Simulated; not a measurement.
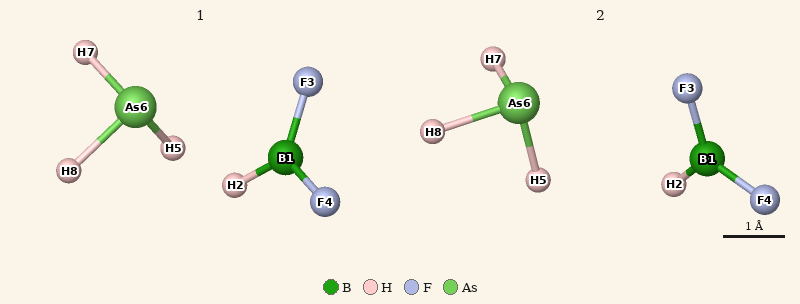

Two geometries of BAsH4F2, drawn at one scale. One is the start of a relaxation, the other its converged end. Style: ball-and-stick. Shown at a tilt.

Method: RKS B3LYP/def2-SVP. Set-up: no spin polarisation; force threshold 0.03 eV/Å; at most 50 steps.

### Which of the two is the end point?

Structure 2 is the relaxed one. The run was meant to prepare an end point of a later path (reaction) calculation, from a guessed geometry; whether the relaxed structure still is that end point isn't judged here. After 30 accepted moves (41 points after the start) the energy has fallen by 4.00 kcal/mol. Largest force component: 0.72 eV/Å at the start, 0.029 eV/Å at the end. The line search rejected the trial steps at points 2, 9, 10, 12, 15, 20, 23, 29 and more of the run, counted from 0. The forces were under the threshold at step 8 (counted from 0), but the run went on from there. The atom that moves furthest after the best rigid fit is H5 (0.98 Å). By element the largest moves are H 0.98 Å, F 0.85 Å, B 0.44 Å, As 0.33 Å. Near-neighbour distances that change, for instance: B1–H2 1.169 → 1.200 Å, H5–As6 1.513 → 1.532 Å. The run took 89 s on 2 threads of Arm Neoverse V1, with other jobs on the host, peak memory 0.2 GiB.
